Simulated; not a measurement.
## Electronic structure of C₂H₅Al in real space

Input file:

```
crystal:
  periodic: [false, false, false]
  atoms:
    - { symbol: C, position_ang: [-1.0345, 0.8171, -0.3482] }
    - { symbol: C, position_ang: [0.1387, 0.6499, 0.1201] }
    - { symbol: Al, position_ang: [0.8671, -1.1635, 0.2428] }
    - { symbol: H, position_ang: [-1.6284, 0.0455, -0.696] }
    - { symbol: H, position_ang: [-1.4733, 1.8645, -0.4414] }
    - { symbol: H, position_ang: [0.7464, 1.5084, 0.447] }
    - { symbol: H, position_ang: [2.3989, -1.3722, 0.8425] }
    - { symbol: H, position_ang: [0.0771, -2.4069, -0.2226] }
basis:
  gaussian: { orbitals: cc-pVDZ }
hamiltonian:
  xc: hf
relax:
  f_tol: 0.015
  max_steps: 40
output:
  orbitals: {}
```

Run with:

```sh
dft run input.yaml --threads 1 --pin off --max-ram 2048MiB --backend cpu --events-out ev --progress --plain --runs-dir out
```

The fields are those of the relaxed geometry.

Theory: RHF/cc-pVDZ.

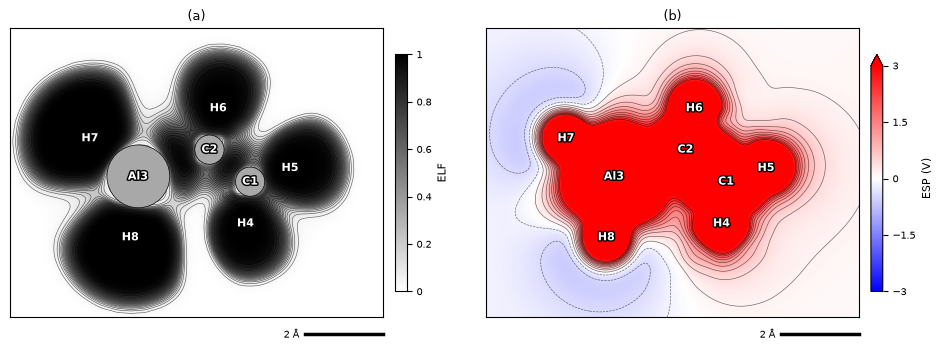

Figure 1. (a) ELF; (b) molecular electrostatic potential on the molecular plane. Grey discs cover the atomic cores in the ELF map.

### What do the fields say about this system?

- The plane passes through C, Al and H nuclei.
- C–C (1.34 Å): the ELF peaks at about 0.95 between the atoms: a multiple bond.
- C–Al (1.96 Å): the ELF peaks at about 1 between the atoms; a polar covalent bond.
- C–H (1.09 Å): the ELF climbs to about 1 towards the hydrogen, as it does in any bond to H; an ordinary covalent bond to hydrogen.
- Al–H (1.59 Å): the ELF climbs to about 1 towards the hydrogen.
- In this plane, outside the dense part of the molecule, the potential is most negative (−0.6 V) near H8.

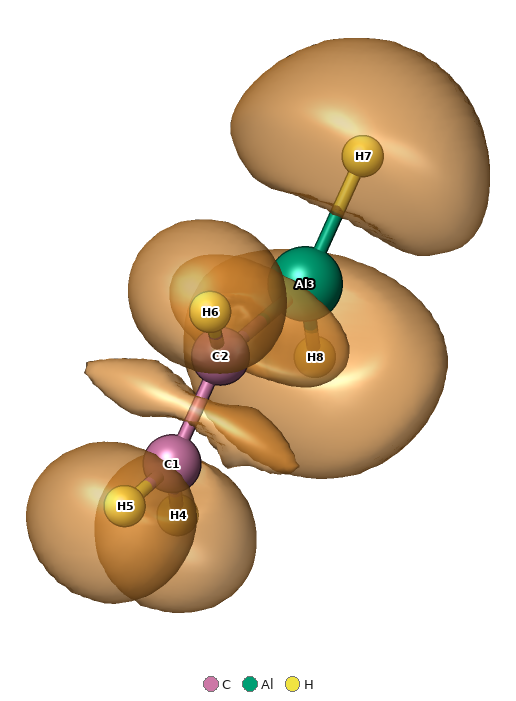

Figure 2. Isosurface of the electron localisation function at 0.8 (orange), seen at an oblique angle. Core shells and regions of very low density are left out.

### Describe the localisation domains.

The ELF exceeds this value in one region between bonded Al–C atoms (shared pairs), one region between bonded C–C atoms (shared pairs), four regions around hydrogen nuclei and one region wrapped around H (its valence shell).

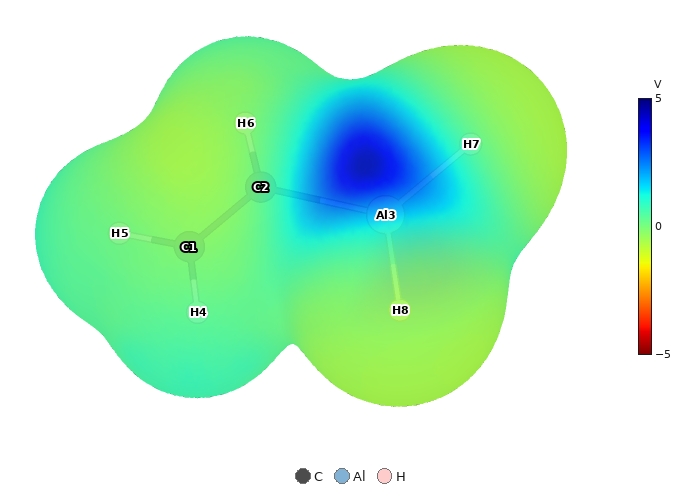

Figure 3. The molecular electrostatic potential painted on the density surface at 0.002 e/bohr³, seen at a tilt; the colour scale runs from red (negative) to blue (positive).

### Which sites attract a positive test charge, and which a negative one?

A positive charge is drawn to the negative regions and a negative charge to the positive ones. The most negative region (about −0.6 V) lies over C1, C2, H7 and H8, the most positive (about +4.2 V) over Al3.

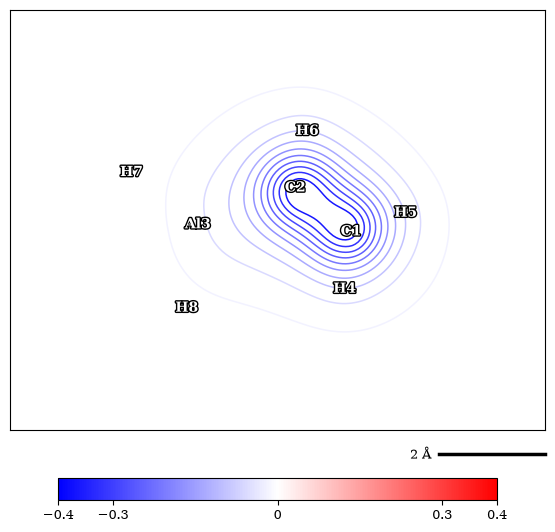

Figure 4. The HOMO on a plane 0.8 Å above the molecular plane (values in Å⁻³ᐟ²; the overall sign is arbitrary).

### What is the character of this orbital?

Its weight (Hirshfeld) is mainly on C2 (about 45 %) and C1 (about 40 %); it changes sign across the molecular plane (π type); π-bonding across C1–C2. Its energy is −10.29 eV.

Time and hardware: the run behind this (8 atoms in its input) needed 8.2 s (wall time) on one thread of Arm Neoverse V1, with a peak memory of 0.11 GiB. The host was shared, and the program was a development build.
